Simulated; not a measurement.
# The series with 48 electrons, Gd¹⁶⁺ to At³⁷⁺

What does a rising nuclear charge do to the levels of a fixed set of electrons? The series is run ion by ion, all in [Kr] 4d10 4f2.

Program: a radial shooting solver on a logarithmic mesh, Libxc functionals. Level of theory: scalar-relativistic Kohn-Sham, SCAN, spin-unpolarised, spherical densities, finite nucleus. These are calculated values, not measurements, unless marked.

## Step 1: Starting point

- electrons: 48
- ions: Gd¹⁶⁺, Tb¹⁷⁺, Dy¹⁸⁺, Ho¹⁹⁺, Er²⁰⁺, Tm²¹⁺, Yb²²⁺, Lu²³⁺, Hf²⁴⁺, Ta²⁵⁺, W²⁶⁺, Re²⁷⁺, Os²⁸⁺, Ir²⁹⁺, Pt³⁰⁺, Au³¹⁺, Hg³²⁺, Tl³³⁺, Pb³⁴⁺, Bi³⁵⁺, Po³⁶⁺, At³⁷⁺
- configuration: [Kr] 4d10 4f2

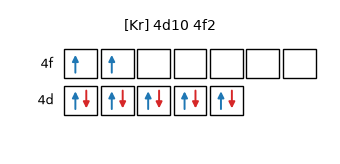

Occupation of the outer shells (arrows by Hund's rule).

In the logs a row gives level, spin channel, occupation and eigenvalue; Etot, Ekin, Encl (electron-nucleus), Eh (Hartree) and Exc are energies, all in hartree; err is the last residual, it the number of iterations.

## Step 2: Gd¹⁶⁺

Settings of this run:

```text
Z 64
configuration [Kr] 4d10 4f2
relativity scalar-relativistic
functional scan,scan
spin unpolarised
nucleus finite rms 5.1569 fm
c 137.035999084
```

Standard output:

```text
1s      1   2.0000       -1856.68851203
2s      1   2.0000        -318.19094466
2p      1   6.0000        -284.43107724
3s      1   2.0000         -81.01450703
3p      1   6.0000         -70.47432964
3d      1  10.0000         -56.57913591
4s      1   2.0000         -26.22873234
4p      1   6.0000         -22.63955050
4d      1  10.0000         -17.64564529
4f      1   2.0000         -12.11916135
Etot -11189.798029961223
Ekin 12020.529572372943
Encl -26659.82533733238
Eh 3686.6927855139375
Exc -237.19505051572315
err 3.860220584559327e-06
it 11
```

The top filled level is 4f, -329.78 eV.

Sizes of the orbitals, from the radial functions (bohr):

```csv
level,occupation,energy (eV),<r>,outermost maximum (interpolated),90 % within,nodes
2p,6,-7739.8,0.08237,0.0640,0.134,0
3s,2,-2204.5,0.2437,0.224,0.357,2
3p,6,-1917.7,0.2425,0.220,0.363,1
3d,10,-1539.6,0.2210,0.180,0.344,0
4s,2,-713.72,0.5411,0.511,0.772,3
4p,6,-616.05,0.5667,0.531,0.817,2
4d,10,-480.16,0.5970,0.545,0.882,1
4f,2,-329.78,0.6290,0.511,0.974,0
```

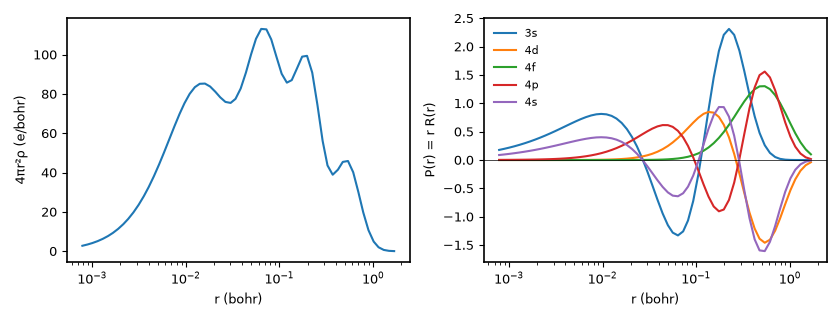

Radial density (left) and radial functions of outer levels (right).

## Step 3: Tb¹⁷⁺

Settings of this run:

```text
Z 65
configuration [Kr] 4d10 4f2
relativity scalar-relativistic
functional scan,scan
spin unpolarised
nucleus finite rms 5.06 fm
c 137.035999084
```

Standard output:

```text
1s      1   2.0000       -1923.09720802
2s      1   2.0000        -331.96282433
2p      1   6.0000        -296.46661078
3s      1   2.0000         -85.60098672
3p      1   6.0000         -74.57027068
3d      1  10.0000         -60.21452306
4s      1   2.0000         -28.29038878
4p      1   6.0000         -24.51798639
4d      1  10.0000         -19.31491088
4f      1   2.0000         -13.55804381
Etot -11613.32253529424
Ekin 12505.80188906729
Encl -27651.35377659253
Eh 3774.6428617551974
Exc -242.41350952419995
err 3.686751814557191e-06
it 11
```

Highest occupied level: 4f at -368.93 eV.

## Step 4: Dy¹⁸⁺

Settings of this run:

```text
Z 66
configuration [Kr] 4d10 4f2
relativity scalar-relativistic
functional scan,scan
spin unpolarised
nucleus finite rms 5.2218 fm
c 137.035999084
```

Standard output:

```text
1s      1   2.0000       -1990.90358853
2s      1   2.0000        -346.10658647
2p      1   6.0000        -308.79100613
3s      1   2.0000         -90.33648008
3p      1   6.0000         -78.79394799
3d      1  10.0000         -63.96635879
4s      1   2.0000         -30.42980636
4p      1   6.0000         -26.46682817
4d      1  10.0000         -21.05078705
4f      1   2.0000         -15.06452004
Etot -12045.78225502979
Ekin 13003.467466823755
Encl -28664.25518610488
Eh 3862.6535017758747
Exc -247.6480375245378
err 3.370182234564003e-06
it 11
```

4f is the highest filled level (-409.93 eV).

## Step 5: Ho¹⁹⁺

Settings of this run:

```text
Z 67
configuration [Kr] 4d10 4f2
relativity scalar-relativistic
functional scan,scan
spin unpolarised
nucleus finite rms 5.2022 fm
c 137.035999084
```

Standard output:

```text
1s      1   2.0000       -2060.18655483
2s      1   2.0000        -360.63542528
2p      1   6.0000        -321.40488203
3s      1   2.0000         -95.22385806
3p      1   6.0000         -83.14532114
3d      1  10.0000         -67.83428729
4s      1   2.0000         -32.64761642
4p      1   6.0000         -28.48589271
4d      1  10.0000         -22.85296109
4f      1   2.0000         -16.63798103
Etot -12487.393782926794
Ekin 13514.430094297222
Encl -29699.679143181675
Eh 3950.756963920304
Exc -252.90169796264462
err 3.1662268272901663e-06
it 11
```

Highest occupied level: 4f at -452.74 eV.

## Step 6: Er²⁰⁺

Settings of this run:

```text
Z 68
configuration [Kr] 4d10 4f2
relativity scalar-relativistic
functional scan,scan
spin unpolarised
nucleus finite rms 5.2516 fm
c 137.035999084
```

Standard output:

```text
1s      1   2.0000       -2130.92847272
2s      1   2.0000        -375.55005939
2p      1   6.0000        -334.30950727
3s      1   2.0000        -100.26338918
3p      1   6.0000         -87.62458479
3d      1  10.0000         -71.81818557
4s      1   2.0000         -34.94385332
4p      1   6.0000         -30.57510257
4d      1  10.0000         -24.72120784
4f      1   2.0000         -18.27792482
Etot -12938.142860614324
Ekin 14038.569450687739
Encl -30757.5062305899
Eh 4038.968415217497
Exc -258.17449592965625
err 2.9671350091536537e-06
it 11
```

The top filled level is 4f, -497.37 eV.

## Step 7: Tm²¹⁺

Settings of this run:

```text
Z 69
configuration [Kr] 4d10 4f2
relativity scalar-relativistic
functional scan,scan
spin unpolarised
nucleus finite rms 5.2256 fm
c 137.035999084
```

Standard output:

```text
1s      1   2.0000       -2203.17433666
2s      1   2.0000        -390.85962089
2p      1   6.0000        -347.50579244
3s      1   2.0000        -105.45722548
3p      1   6.0000         -92.23189158
3d      1  10.0000         -75.91762674
4s      1   2.0000         -37.31908746
4p      1   6.0000         -32.73441741
4d      1  10.0000         -26.65533484
4f      1   2.0000         -19.98398347
Etot -13398.164689038009
Ekin 14576.45320788919
Encl -31838.460524843184
Eh 4127.310968435859
Exc -263.46834051987423
err 2.8700425267070607e-06
it 11
```

The top filled level is 4f, -543.79 eV.

## Step 8: Yb²²⁺

Settings of this run:

```text
Z 70
configuration [Kr] 4d10 4f2
relativity scalar-relativistic
functional scan,scan
spin unpolarised
nucleus finite rms 5.3108 fm
c 137.035999084
```

Standard output:

```text
1s      1   2.0000       -2276.90815653
2s      1   2.0000        -406.56525535
2p      1   6.0000        -360.99511594
3s      1   2.0000        -110.80579655
3p      1   6.0000         -96.96752285
3d      1  10.0000         -80.13261865
4s      1   2.0000         -39.77345828
4p      1   6.0000         -34.96383972
4d      1  10.0000         -28.65518181
4f      1   2.0000         -21.75558052
Etot -13867.450847249313
Ekin 15127.974895060794
Encl -32942.44001720352
Eh 4215.797491917845
Exc -268.78321702443384
err 1.681348710594099e-06
it 12
```

Highest occupied level: 4f at -592.00 eV.

## Step 9: Lu²³⁺

Settings of this run:

```text
Z 71
configuration [Kr] 4d10 4f2
relativity scalar-relativistic
functional scan,scan
spin unpolarised
nucleus finite rms 5.37 fm
c 137.035999084
```

Standard output:

```text
1s      1   2.0000       -2352.17739427
2s      1   2.0000        -422.67683700
2p      1   6.0000        -374.77854813
3s      1   2.0000        -116.31154205
3p      1   6.0000        -101.83176643
3d      1  10.0000         -84.46288525
4s      1   2.0000         -42.30769123
4p      1   6.0000         -37.26342610
4d      1  10.0000         -30.72063858
4f      1   2.0000         -23.59257524
Etot -14346.144900045272
Ekin 15693.739508610961
Encl -34070.2104377431
Eh 4304.446974429433
Exc -274.1209453425634
err 1.6007722727508602e-06
it 12
```

Highest occupied level: 4f at -641.99 eV.

## Step 10: Hf²⁴⁺

Settings of this run:

```text
Z 72
configuration [Kr] 4d10 4f2
relativity scalar-relativistic
functional scan,scan
spin unpolarised
nucleus finite rms 5.347 fm
c 137.035999084
```

Standard output:

```text
1s      1   2.0000       -2429.02106249
2s      1   2.0000        -439.20339459
2p      1   6.0000        -388.85730132
3s      1   2.0000        -121.97674084
3p      1   6.0000        -106.82494462
3d      1  10.0000         -88.90842755
4s      1   2.0000         -44.92248530
4p      1   6.0000         -39.63324584
4d      1  10.0000         -32.85160269
4f      1   2.0000         -25.49463479
Etot -14834.37318918769
Ekin 16274.26780309536
Encl -35222.43439256209
Eh 4393.276422836385
Exc -279.4830225573435
err 1.5509222061613421e-06
it 12
```

4f is the highest filled level (-693.74 eV).

## Step 11: Ta²⁵⁺

Settings of this run:

```text
Z 73
configuration [Kr] 4d10 4f2
relativity scalar-relativistic
functional scan,scan
spin unpolarised
nucleus finite rms 5.3507 fm
c 137.035999084
```

Standard output:

```text
1s      1   2.0000       -2507.43644805
2s      1   2.0000        -456.14832085
2p      1   6.0000        -403.23281119
3s      1   2.0000        -127.80246991
3p      1   6.0000        -111.94747559
3d      1  10.0000         -93.46908617
4s      1   2.0000         -47.61824840
4p      1   6.0000         -42.07341657
4d      1  10.0000         -35.04800968
4f      1   2.0000         -27.46152365
Etot -15332.159953226934
Ekin 16869.61834908802
Encl -36399.20531491537
Eh 4482.296757576112
Exc -284.8697449756948
err 1.5180203290784158e-06
it 12
```

Highest occupied level: 4f at -747.27 eV.

## Step 12: W²⁶⁺

Settings of this run:

```text
Z 74
configuration [Kr] 4d10 4f2
relativity scalar-relativistic
functional scan,scan
spin unpolarised
nucleus finite rms 5.3658 fm
c 137.035999084
```

Standard output:

```text
1s      1   2.0000       -2587.45063551
2s      1   2.0000        -473.51933321
2p      1   6.0000        -417.90646667
3s      1   2.0000        -133.79079839
3p      1   6.0000        -117.19978584
3d      1  10.0000         -98.14493168
4s      1   2.0000         -50.39567299
4p      1   6.0000         -44.58407229
4d      1  10.0000         -37.30980866
4f      1   2.0000         -29.49303069
Etot -15839.604524518774
Ekin 17480.184456274572
Encl -37601.02797199089
Eh 4571.521186741296
Exc -290.28219554375653
err 1.4798727208559293e-06
it 12
```

The top filled level is 4f, -802.55 eV.

## Step 13: Re²⁷⁺

Settings of this run:

```text
Z 75
configuration [Kr] 4d10 4f2
relativity scalar-relativistic
functional scan,scan
spin unpolarised
nucleus finite rms 5.3698 fm
c 137.035999084
```

Standard output:

```text
1s      1   2.0000       -2669.09568972
2s      1   2.0000        -491.32502226
2p      1   6.0000        -432.87962726
3s      1   2.0000        -139.94402695
3p      1   6.0000        -122.58231539
3d      1  10.0000        -102.93585168
4s      1   2.0000         -53.25553408
4p      1   6.0000         -47.16536321
4d      1  10.0000         -39.63696015
4f      1   2.0000         -31.58896951
Etot -16356.817740717608
Ekin 18106.432688955556
Encl -38828.492594070325
Eh 4660.9637950284505
Exc -295.7216306312897
err 1.4739620669321596e-06
it 12
```

4f is the highest filled level (-859.58 eV).

## Step 14: Os²⁸⁺

Settings of this run:

```text
Z 76
configuration [Kr] 4d10 4f2
relativity scalar-relativistic
functional scan,scan
spin unpolarised
nucleus finite rms 5.4126 fm
c 137.035999084
```

Standard output:

```text
1s      1   2.0000       -2752.37938759
2s      1   2.0000        -509.57072004
2p      1   6.0000        -448.15384656
3s      1   2.0000        -146.26375652
3p      1   6.0000        -128.09557616
3d      1  10.0000        -107.84184149
4s      1   2.0000         -56.19843444
4p      1   6.0000         -49.81747205
4d      1  10.0000         -42.02944952
4f      1   2.0000         -33.74918145
Etot -16883.85284596942
Ekin 18748.54601464644
Encl -40081.844745215945
Eh 4750.634456289517
Exc -301.18857168943134
err 1.4573916077665241e-06
it 12
```

The top filled level is 4f, -918.36 eV.

[end of part 1 of 2]

Time and hardware: 22 timed runs behind this took 0.07 s of wall time each, on one thread (processor not recorded).
